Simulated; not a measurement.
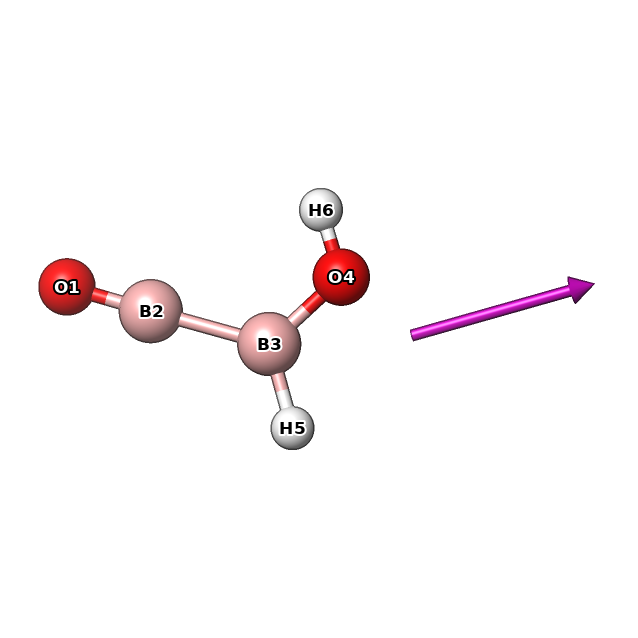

The arrow beside the molecule shows the direction of the dipole moment, from the negative to the positive end (its length means nothing). Computed geometry: PBE0-D4/def2-TZVP optimisation. No frequency run is at hand to confirm it as a minimum. Properties computed with RKS PBE0-D4/def2-TZVP.

Estimate the dipole moment.

Answer. 2.50 D; it points from the side of O1 to the side of O4, H6 (the outermost atoms at the two ends).

Time and hardware: the PBE0-D4/def2-TZVP relaxation behind this (6 atoms in its input) took 13 s of wall time on 2 threads of Arm Neoverse V2. The host was shared, so the time is rough. The program was a development build.
